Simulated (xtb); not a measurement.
# Run report: C3H8Zn, geometry relaxation (part 1 of 4)

System: C3H8Zn.
Method: GFN0-xTB (xtb 6.7.1).

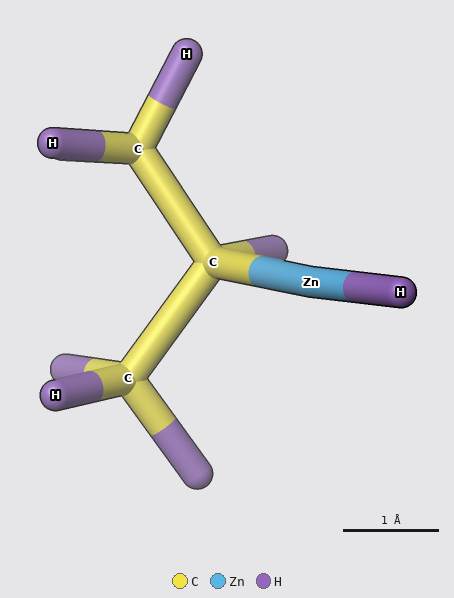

**Figure 1.** The input geometry (stick view, seen at a tilt). Sticks mark near contacts. Bond lengths as drawn: C–C 1.43 to 1.54 Å, C–H 1.05 to 1.26 Å, C–Zn 1.84 Å and H–Zn 1.61 Å.

Input (mol.xyz)
```
12

C     -0.14085000     0.79457000    -1.04961000
C      0.01789000    -0.43289000    -0.13788000
C      0.93717000    -0.13477000     0.91743000
Zn    -1.61132000    -1.10069000     0.40741000
H     -0.73226000     0.45307000    -2.10736000
H     -0.58580000     1.66963000    -0.56340000
H      0.91558000     1.22619000    -1.45713000
H      0.53099000    -1.16600000    -0.68415000
H      0.68339000     0.76638000     1.59755000
H      1.17230000    -0.94796000     1.67476000
H      1.95650000     0.44529000     0.53665000
H     -2.99108000    -1.75850000     0.91039000
```

Launched with:
```bash
xtb mol.xyz -o extreme --gfn0 | tee run.log
```

The program's output
```
* xtb version 6.7.1
   ID    Z sym.   atoms
    1    6 C      1-3
    2   30 Zn     4
    3    1 H      5-12

           -------------------------------------------------
          |                Calculation Setup                |
           -------------------------------------------------

          program call               : xtb mol.xyz -o extreme --gfn0
          coordinate file            : mol.xyz
          omp threads                :                     1

########################################################################
[WARNING] Please study the warnings concerning your input carefully
-1- prog_main_parseArguments: The use of '--gfn0' is discouraged, please use '--gfn 0' next time
########################################################################

           -------------------------------------------------
          |                 G F N 0 - x T B                 |
           -------------------------------------------------

      * Hamiltonian:
        H0-scaling (s, p, d)           2.000000    2.486800    2.270000
        zeta-weighting                 1.000000
      * Dispersion:
        s8                             2.850000
        a1                             0.800000
        a2                             4.600000
        s9                             0.000000
      * Repulsion:
        kExp                           1.500000
        rExp                           1.000000
      * Coulomb:
        alpha                          0.000000
        third order                    atomic
        anisotropic                    false
      * Polar bond correction:
        rad-shift                      0.053700
        strength                      -0.012900
        en-exp                         3.484700
        en-scale                       0.509700

          ...................................................
          :                      SETUP                      :
          :.................................................:
          :  # basis functions                  32          :
          :  # atomic orbitals                  32          :
          :  # shells                           24          :
          :  # electrons                        22          :
          :  electronic temp.          300.0000000     K    :
          :  accuracy                    1.0000000          :
          :  -> integral cutoff          0.2500000E+02      :
          :  -> integral neglect         0.1000000E-07      :
          ...................................................
  Checking positiv definite overlap ...  done.

         #    Occupation            Energy/Eh            Energy/eV
      -------------------------------------------------------------
         1        2.0000           -0.6327553             -17.2181
       ...           ...                  ...                  ...
         5        2.0000           -0.5400280             -14.6949
         6        2.0000           -0.5294785             -14.4078
         7        2.0000           -0.5060132             -13.7693
         8        2.0000           -0.5031360             -13.6910
         9        2.0000           -0.4876715             -13.2702
        10        2.0000           -0.4827867             -13.1373
        11        2.0000           -0.4125590             -11.2263 (HOMO)
        12                         -0.1927883              -5.2460 (LUMO)
        13                         -0.1710277              -4.6539
        14                         -0.1707485              -4.6463
        15                         -0.1380623              -3.7569
        16                         -0.1152895              -3.1372
       ...                                ...                  ...
        32                          1.3774233              37.4816
      -------------------------------------------------------------
                  HL-Gap            0.2197707 Eh            5.9803 eV
             Fermi-level            0.0000000 Eh            0.0000 eV

 EHT (total)                   0 d,  0 h,  0 min,  0.016 sec
 EHT setup                      ...        0 min,  0.000 sec (  0.775%)
 Coordination number            ...        0 min,  0.000 sec (  0.418%)
 EEQ model density              ...        0 min,  0.000 sec (  0.508%)
 D4 Dispersion                  ...        0 min,  0.000 sec (  1.604%)
 Integral evaluation            ...        0 min,  0.005 sec ( 30.441%)
 Cholesky factorization         ...        0 min,  0.000 sec (  0.476%)
 Zeroth order Hamiltonian       ...        0 min,  0.001 sec (  3.341%)
 Gradient calculation           ...        0 min,  0.009 sec ( 59.465%)

         :::::::::::::::::::::::::::::::::::::::::::::::::::::
         ::                     SUMMARY                     ::
         :::::::::::::::::::::::::::::::::::::::::::::::::::::
         :: total energy             -11.611381175610 Eh    ::
         :: gradient norm              0.196175266375 Eh/a0 ::
         :: HOMO-LUMO gap              5.980264209704 eV    ::
         ::.................................................::
         :: H0 energy                -11.704623800231 Eh    ::
         :: repulsion energy           0.137867540541 Eh    ::
         :: electrostat energy        -0.041808730565 Eh    ::
         :: -> Gsolv                   0.000000000000 Eh    ::
         ::    -> Gsasa                0.000000000000 Eh    ::
         ::    -> Gshift               0.000000000000 Eh    ::
         :: dispersion energy         -0.002816185355 Eh    ::
         :: short-range corr.          0.000000000000 Eh    ::
         :: add. restraining           0.000000000000 Eh    ::
         :: total charge              -0.000000000000 e     ::
         :::::::::::::::::::::::::::::::::::::::::::::::::::::

      -----------------------------------------------------------
     |                   =====================                   |
     |                        A N C O P T                        |
     |                   =====================                   |
     |               Approximate Normal Coordinate               |
     |                Rational Function Optimizer                |
      -----------------------------------------------------------
      -----------------------------------------------------------
     |                   =====================                   |
     |                        A N C O P T                        |
     |                   =====================                   |
     |               Approximate Normal Coordinate               |
     |                Rational Function Optimizer                |
      -----------------------------------------------------------

          ...................................................
          :                      SETUP                      :
          :.................................................:
          :   optimization level           extreme          :
          :   max. optcycles                   240          :
          :   ANC micro-cycles                  20          :
          :   degrees of freedom                30          :
          :.................................................:
          :   RF solver                   davidson          :
          :   write xtbopt.log                true          :
          :   linear?                        false          :
          :   energy convergence         0.5000000E-07 Eh   :
          :   grad. convergence          0.5000000E-04 Eh/α :
          :   maxmium RF displ.          1.0000000          :
          :   Hlow (freq-cutoff)         0.1000000E-01      :
          :   Hmax (freq-cutoff)         5.0000000          :
          :   S6 in model hess.         20.0000000          :
          ...................................................

generating ANC from exact Hessian ...
Using Lindh-Hessian (1995)
 Shifting diagonal of input Hessian by    9.7342649848434736E-003
 Lowest  eigenvalues of input Hessian
    0.000000    0.000000    0.000000    0.000000    0.000000    0.000000
    0.010000    0.014064    0.015587    0.018368    0.020768    0.031673
    0.036833    0.040955    0.043274    0.053716    0.057388    0.059445
 Highest eigenvalues
    0.752950    0.915425    0.960109    1.113482    1.199803    1.429689

........................................................................
.............................. CYCLE    1 ..............................
........................................................................
     Diagonalization            ...        0 min,  0.000 sec
 * total energy  :   -11.6113812 Eh     change        0.0000000E+00 Eh
   gradient norm :     0.1961752 Eh/α   predicted     0.0000000E+00 (   0.00%)
   displ. norm   :     0.4162393 α      lambda       -0.6026259E-01
   maximum displ.:     0.1856723 α      in ANC's #23, #12, #11, ...

........................................................................
.............................. CYCLE    2 ..............................
........................................................................
     Diagonalization            ...        0 min,  0.003 sec
 * total energy  :   -11.6542451 Eh     change       -0.4286388E-01 Eh
   gradient norm :     0.0935420 Eh/α   predicted    -0.3535170E-01 ( -17.53%)
   displ. norm   :     0.3394544 α      lambda       -0.2574076E-01
   maximum displ.:     0.2071503 α      in ANC's #23, #10, #20, ...

........................................................................
.............................. CYCLE    3 ..............................
........................................................................
     Diagonalization            ...        0 min,  0.000 sec
 * total energy  :   -11.6603776 Eh     change       -0.6132570E-02 Eh
   gradient norm :     0.0735601 Eh/α   predicted    -0.1435343E-01 ( 134.05%)
   displ. norm   :     0.1905471 α      lambda       -0.9833063E-02
   maximum displ.:     0.0738590 α      in ANC's #10, #21, #8, ...

........................................................................
.............................. CYCLE    4 ..............................
........................................................................
     Diagonalization            ...        0 min,  0.000 sec
 * total energy  :   -11.6646271 Eh     change       -0.4249513E-02 Eh
   gradient norm :     0.0150786 Eh/α   predicted    -0.5095038E-02 (  19.90%)
   displ. norm   :     0.0893688 α      lambda       -0.6027949E-03
   maximum displ.:     0.0431514 α      in ANC's #7, #9, #8, ...

........................................................................
.............................. CYCLE    5 ..............................
........................................................................
     Diagonalization            ...        0 min,  0.009 sec
 * total energy  :   -11.6649441 Eh     change       -0.3169434E-03 Eh
   gradient norm :     0.0103616 Eh/α   predicted    -0.3038038E-03 (  -4.15%)
   displ. norm   :     0.0884314 α      lambda       -0.4553181E-03
   maximum displ.:     0.0420406 α      in ANC's #5, #1, #11, ...

........................................................................
.............................. CYCLE    6 ..............................
........................................................................
     Diagonalization            ...        0 min,  0.011 sec
 * total energy  :   -11.6651832 Eh     change       -0.2391375E-03 Eh
   gradient norm :     0.0078594 Eh/α   predicted    -0.2294394E-03 (  -4.06%)
   displ. norm   :     0.0412028 α      lambda       -0.9647255E-04
   maximum displ.:     0.0187282 α      in ANC's #2, #4, #1, ...

........................................................................
.............................. CYCLE    7 ..............................
........................................................................
     Diagonalization            ...        0 min,  0.000 sec
 * total energy  :   -11.6652540 Eh     change       -0.7082204E-04 Eh
   gradient norm :     0.0045832 Eh/α   predicted    -0.4831745E-04 ( -31.78%)
   displ. norm   :     0.0530772 α      lambda       -0.6073131E-04
   maximum displ.:     0.0314559 α      in ANC's #4, #2, #1, ...

........................................................................
.............................. CYCLE    8 ..............................
........................................................................
     Diagonalization            ...        0 min,  0.000 sec
 * total energy  :   -11.6652892 Eh     change       -0.3513419E-04 Eh
   gradient norm :     0.0022258 Eh/α   predicted    -0.3045131E-04 ( -13.33%)
   displ. norm   :     0.0230276 α      lambda       -0.1027843E-04
   maximum displ.:     0.0156864 α      in ANC's #2, #4, #3, ...

........................................................................
.............................. CYCLE    9 ..............................
........................................................................
     Diagonalization            ...        0 min,  0.000 sec
 * total energy  :   -11.6652965 Eh     change       -0.7329799E-05 Eh
   gradient norm :     0.0013225 Eh/α   predicted    -0.5141432E-05 ( -29.86%)
   displ. norm   :     0.0497224 α      lambda       -0.9051984E-05
   maximum displ.:     0.0350791 α      in ANC's #2, #4, #1, ...

........................................................................
.............................. CYCLE   10 ..............................
........................................................................
     Diagonalization            ...        0 min,  0.010 sec
 * total energy  :   -11.6653027 Eh     change       -0.6170069E-05 Eh
   gradient norm :     0.0014476 Eh/α   predicted    -0.4529898E-05 ( -26.58%)
   displ. norm   :     0.0222643 α      lambda       -0.3770818E-05
   maximum displ.:     0.0166382 α      in ANC's #2, #1, #4, ...

........................................................................
.............................. CYCLE   11 ..............................
........................................................................
     Diagonalization            ...        0 min,  0.001 sec
 * total energy  :   -11.6653073 Eh     change       -0.4607877E-05 Eh
   gradient norm :     0.0012444 Eh/α   predicted    -0.1884795E-05 ( -59.10%)
   displ. norm   :     0.0769926 α      lambda       -0.1059934E-04
   maximum displ.:     0.0546858 α      in ANC's #2, #1, #4, ...
```

The xtb run behind this (12 atoms in its input) took 0.47 s (wall time) on one thread of Intel Xeon at 2.5 GHz (Skylake/Cascade Lake). The host was shared with other jobs, which can slow a run.
